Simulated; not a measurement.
BFH4O2Si

Input

```
crystal:
  periodic: [false, false, false]
  atoms:
    - { symbol: O, position_ang: [-1.7326, 0.9504, 0.7474] }
    - { symbol: B, position_ang: [-0.489, 1.1759, 0.0847] }
    - { symbol: F, position_ang: [0.3846, 2.2047, 0.5464] }
    - { symbol: O, position_ang: [-0.0742, 0.4159, -1.1135] }
    - { symbol: Si, position_ang: [0.7026, -0.9892, -0.5647] }
    - { symbol: H, position_ang: [-1.6181, 0.3278, 1.4323] }
    - { symbol: H, position_ang: [1.9423, -0.5743, 0.1828] }
    - { symbol: H, position_ang: [1.1332, -1.7882, -1.7063] }
    - { symbol: H, position_ang: [-0.1603, -1.7692, 0.3738] }
basis:
  gaussian: { orbitals: "6-31G*" }
hamiltonian:
  xc: pbe0
relax:
  f_tol: 0.02
  max_steps: 50
output:
  orbitals: {}
```

Command:

```sh
dft run input.yaml --threads 2 --pin off --max-ram 3072MiB --backend cpu --events-out ev --progress --plain --runs-dir out
```

The fields are those of the relaxed geometry.

Level of theory: RKS PBE0/6-31G*.

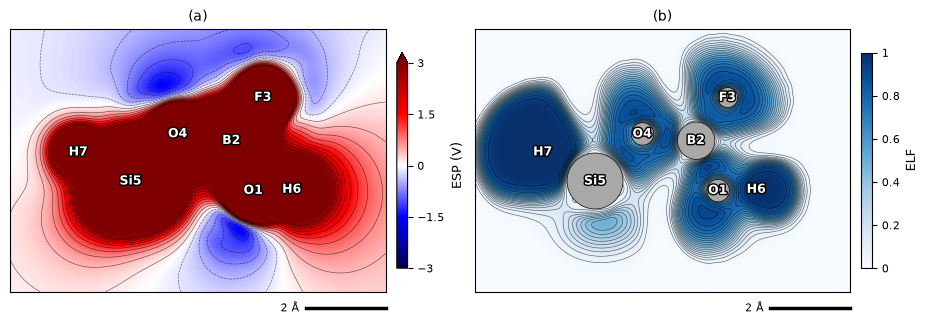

Figure 1. (a) electrostatic potential; (b) electron localisation function on the plane of atoms O1, B2 and F3. Grey discs cover the atomic cores in the ELF map.

### Describe what can be read from this map.

Atoms in the plane: O, B, F, Si and H. B–F (1.34 Å): the ELF peaks at about 0.85 between the atoms, as expected for a polar covalent bond. B–O (1.35 Å): the ELF peaks at about 0.90 between the atoms, as expected for a shared but strongly polarised pair. Si–O (1.67 Å): the ELF peaks at about 0.85 between the atoms (a shared but strongly polarised pair). O–H (0.96 Å): the ELF climbs to about 1 towards the hydrogen, as it does in any bond to H; an ordinary covalent bond to hydrogen. Si–H (1.48 Å): the ELF climbs to about 1 towards the hydrogen. The ELF also peaks beside O1, O4 and F3, away from the bonds: lone-pair regions. In this plane, outside the dense part of the molecule, the potential is most negative (−1.5 V) near O4.

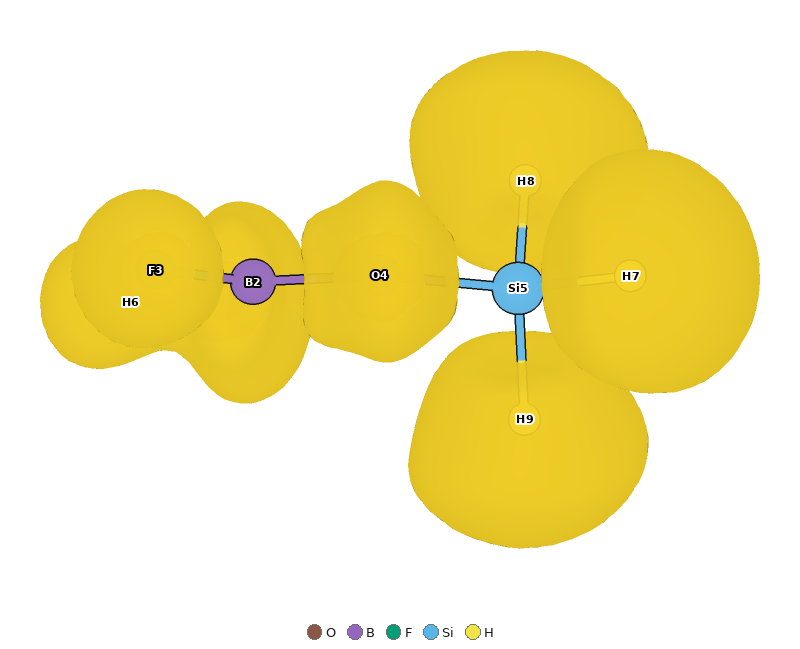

Figure 2. Isosurface of the ELF at 0.75 (yellow), seen from one side. Only the valence region is drawn (cores and ρ < 0.01 e/Å³ removed).

### Where are the electrons localised?

The surface consists of three regions around hydrogen nuclei, one region on F in which the atom's valence shell and bonds are merged, one region on O in which the atom's valence shell and bonds are merged and one joined region spread over several atoms (H, O), in which their bonds and any lone pairs are merged.

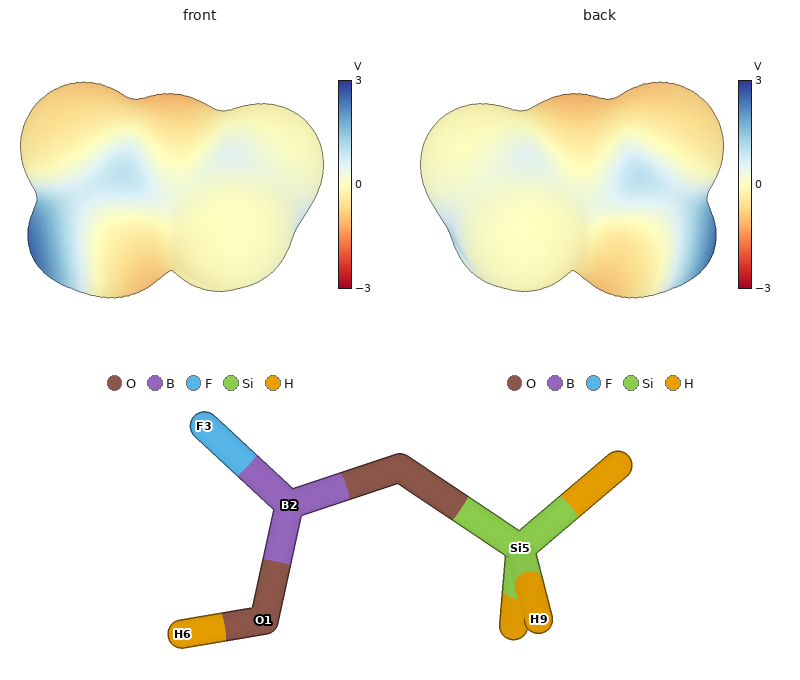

Figure 3. The electrostatic potential painted on the density surface at 0.001 e/bohr³, seen from the front and from behind; red is negative and blue positive. The bare structure is drawn below in the same view.

### Where is the surface potential most negative and most positive?

The most negative region (about −1.1 V) lies over O4, the most positive (about +2.4 V) over H6. O4 is a likely acceptor of a hydrogen bond.

Cost: the PBE0/6-31G* relaxation behind this (9 atoms in its input) needed 33 s of wall time on 2 threads of AMD EPYC 9R14 (Zen 4), with a peak memory of 0.21 GiB. The host was shared with other jobs. The program was a development build.
